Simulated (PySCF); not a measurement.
Run report: C$_{2}$H$_{2}$BCl$_{3}$, NMR shielding calculation

C$_{2}$H$_{2}$BCl$_{3}$, computed with GIAO PBE0/pcSseg-2 NMR shielding, non-relativistic, gas phase (PySCF 2.14.0).

The geometry comes from this level: PBE0-D3(BJ)/def2-SVPD. Figures and captions count atoms from 1; the log counts them from 0 in places.

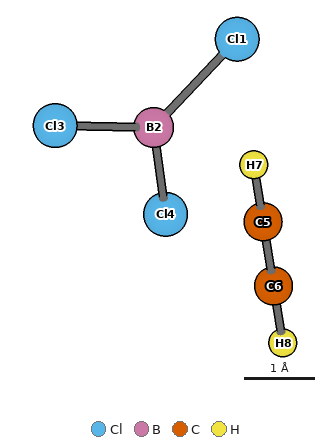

The structure (ball-and-stick view, seen at a tilt; atoms are numbered from 1 in the order of the input). Bond lengths as drawn: B–Cl 1.74 to 1.75 Å, C–C 1.21 Å and C–H 1.07 Å.

**Input**
```
{"job": {"kind": "nmr", "xc": "PBE0", "basis": "pcSseg-2"}, "charge": 0, "multiplicity": 1, "parts": [{"atoms": "0-3", "charge": 0, "multiplicity": 1}, {"atoms": "4-7", "charge": 0, "multiplicity": 1}]}
Cl    -1.776504    -0.580851    -0.088571
B     -0.123787    -0.109248     0.210237
Cl     0.628118    -0.491054     1.736994
Cl     0.802907     0.668363    -1.049434
C     -1.473010     2.501782     1.844322
C     -0.847490     3.123442     1.017797
H     -2.028563     1.948681     2.578407
H     -0.290438     3.672915     0.282266
```

The first line tells a small driver script what to run in PySCF; the rest is the geometry in Å.

Run on 1 CPU thread, shared host.

Command:
```bash
OMP_NUM_THREADS=1 python <driver script> task.json out
```

**What the program printed**
```
coarse grid: 9376 points
cycle   1  E = -1482.3555554067  dE =  5.634e-01  |g| = 4.287e-01  |ddm| = 2.150e+00
cycle   2  E = -1482.3428092167  dE =  1.275e-02  |g| = 4.896e-01  |ddm| = 6.390e-01
cycle   3  E = -1482.4008623601  dE = -5.805e-02  |g| = 9.539e-02  |ddm| = 3.944e-01
cycle   4  E = -1482.4028097675  dE = -1.947e-03  |g| = 2.881e-02  |ddm| = 8.867e-02
cycle   5  E = -1482.4030160428  dE = -2.063e-04  |g| = 3.184e-03  |ddm| = 2.744e-02
cycle   6  E = -1482.4030177487  dE = -1.706e-06  |g| = 2.140e-03  |ddm| = 4.571e-03
final grid: 79608 points
cycle   7  E = -1482.4196128303  dE = -6.325e-05  |g| = 7.085e-03  |ddm| = 2.823e-02
cycle   8  E = -1482.4195994115  dE =  1.342e-05  |g| = 9.345e-03  |ddm| = 1.078e-02
cycle   9  E = -1482.4196185160  dE = -1.910e-05  |g| = 3.338e-03  |ddm| = 7.940e-03
cycle  10  E = -1482.4196211622  dE = -2.646e-06  |g| = 5.229e-04  |ddm| = 2.420e-03
cycle  11  E = -1482.4196212269  dE = -6.467e-08  |g| = 1.348e-04  |ddm| = 4.530e-04
cycle  12  E = -1482.4196212308  dE = -3.893e-09  |g| = 3.639e-05  |ddm| = 1.154e-04
cycle  13  E = -1482.4196212312  dE = -3.602e-10  |g| = 6.045e-06  |ddm| = 3.356e-05
converged SCF energy = -1482.4196212312

GIAO shielding tensors (ppm)
atom      isotropic    diamagn.    paramagn.     s11        s22        s33       span
  0 Cl     646.448    1150.139    -503.691    374.246    774.120    790.978    416.732
  1 B       46.354     195.530    -149.176     32.577     33.703     72.781     40.204
  2 Cl     646.437    1150.060    -503.623    374.389    774.167    790.755    416.366
  3 Cl     651.523    1150.700    -499.177    377.095    779.753    797.722    420.627
  4 C      103.916     262.974    -159.059     18.320     23.393    270.034    251.714
  5 C      103.864     261.703    -157.839     17.870     24.523    269.199    251.329
  6 H       29.780      31.107      -1.327     23.801     26.930     38.609     14.808
  7 H       29.726      30.830      -1.103     23.511     26.907     38.761     15.250

== part 1 alone, relaxed ==
coarse grid: 5960 points
cycle   1  E = -1405.1235256404  dE =  4.614e-01  |g| = 2.975e-01  |ddm| = 1.568e+00
cycle   2  E = -1405.1023295840  dE =  2.120e-02  |g| = 4.308e-01  |ddm| = 5.001e-01
cycle   3  E = -1405.1476876289  dE = -4.536e-02  |g| = 4.400e-02  |ddm| = 2.864e-01
cycle   4  E = -1405.1480542340  dE = -3.666e-04  |g| = 1.598e-02  |ddm| = 4.330e-02
cycle   5  E = -1405.1481012288  dE = -4.699e-05  |g| = 1.139e-03  |ddm| = 1.202e-02
cycle   6  E = -1405.1481014967  dE = -2.678e-07  |g| = 9.731e-05  |ddm| = 1.210e-03
final grid: 46448 points
cycle   7  E = -1405.1620973751  dE = -4.009e-05  |g| = 5.623e-03  |ddm| = 1.363e-02
cycle   8  E = -1405.1620980353  dE = -6.602e-07  |g| = 3.072e-03  |ddm| = 4.513e-03
cycle   9  E = -1405.1620991539  dE = -1.119e-06  |g| = 1.300e-03  |ddm| = 2.653e-03
cycle  10  E = -1405.1620995609  dE = -4.071e-07  |g| = 1.815e-04  |ddm| = 9.048e-04
cycle  11  E = -1405.1620995681  dE = -7.184e-09  |g| = 2.453e-05  |ddm| = 1.445e-04
cycle  12  E = -1405.1620995682  dE = -1.110e-10  |g| = 1.106e-05  |ddm| = 2.645e-05
converged SCF energy = -1405.1620995682

GIAO shielding tensors (ppm)
atom      isotropic    diamagn.    paramagn.     s11        s22        s33       span
  0 Cl     652.798    1147.300    -494.501    380.705    783.460    794.230    413.526
  1 B       46.170     192.120    -145.950     33.443     33.449     71.618     38.175
  2 Cl     652.803    1147.309    -494.507    380.716    783.487    794.205    413.489
  3 Cl     652.871    1147.336    -494.465    380.764    783.536    794.314    413.550

== part 2 alone, relaxed ==
coarse grid: 3416 points
cycle   1  E = -77.2290003441  dE =  9.586e-02  |g| = 3.220e-01  |ddm| = 1.410e+00
cycle   2  E = -77.2333077108  dE = -4.307e-03  |g| = 2.836e-01  |ddm| = 4.128e-01
cycle   3  E = -77.2545148018  dE = -2.121e-02  |g| = 1.524e-02  |ddm| = 2.582e-01
cycle   4  E = -77.2545767548  dE = -6.195e-05  |g| = 1.886e-03  |ddm| = 2.957e-02
cycle   5  E = -77.2545774231  dE = -6.683e-07  |g| = 8.174e-05  |ddm| = 3.431e-03
final grid: 33160 points
cycle   6  E = -77.2566732922  dE = -2.477e-05  |g| = 3.100e-03  |ddm| = 3.071e-02
cycle   7  E = -77.2566738308  dE = -5.386e-07  |g| = 2.812e-03  |ddm| = 6.486e-03
cycle   8  E = -77.2566759514  dE = -2.121e-06  |g| = 2.160e-04  |ddm| = 3.022e-03
cycle   9  E = -77.2566759400  dE =  1.140e-08  |g| = 2.948e-04  |ddm| = 3.249e-04
cycle  10  E = -77.2566759621  dE = -2.208e-08  |g| = 1.629e-05  |ddm| = 1.898e-04
cycle  11  E = -77.2566759622  dE = -5.598e-11  |g| = 4.721e-07  |ddm| = 8.532e-06
converged SCF energy = -77.2566759622

GIAO shielding tensors (ppm)
atom      isotropic    diamagn.    paramagn.     s11        s22        s33       span
  0 C      107.591     261.550    -153.959     21.845     21.845    279.084    257.239
  1 C      107.591     261.551    -153.960     21.844     21.845    279.083    257.240
  2 H       29.920      31.105      -1.185     24.818     24.818     40.124     15.306
  3 H       29.920      31.104      -1.185     24.818     24.818     40.123     15.306
```

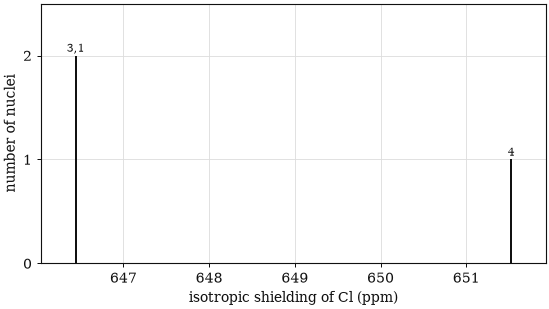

Isotropic shieldings of the chlorine nuclei in this fixed geometry, labelled by atom number; shielding grows to the right, so chemical shift grows to the left. The least shielded is Cl3 (646.4 ppm), the most shielded Cl4 (651.5 ppm).

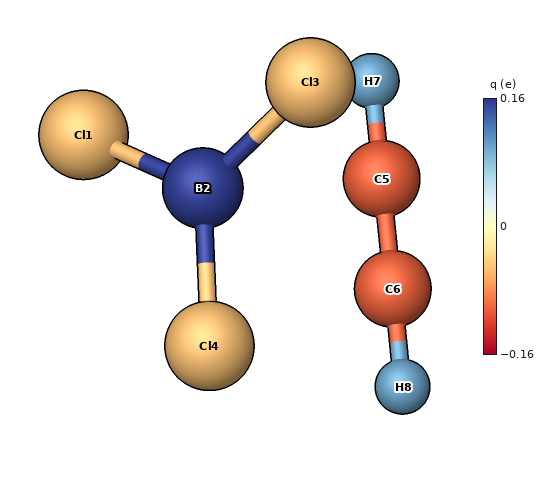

Hirshfeld charges, as the colour of each atom (ball-and-stick view, seen at a tilt; atoms are numbered from 1 in the order of the input). By element: Cl −0.05, B +0.15, C −0.10 and H +0.10 e.

**Summary**

- outcome: converged
- total energy: −1482.419621 hartree
- HOMO: −8.56 eV
- LUMO: −1.64 eV
- dipole moment: 0.32 D
- isotropic shielding, Cl: 646.4 to 651.5 ppm
- isotropic shielding, B: 46.4 ppm
- isotropic shielding, C: 103.9 to 103.9 ppm
- isotropic shielding, H: 29.7 to 29.8 ppm
- wall time: 51 s
- peak memory: 1 GiB

Hardware used: one thread of Arm Neoverse V1. The machine was shared with other jobs.
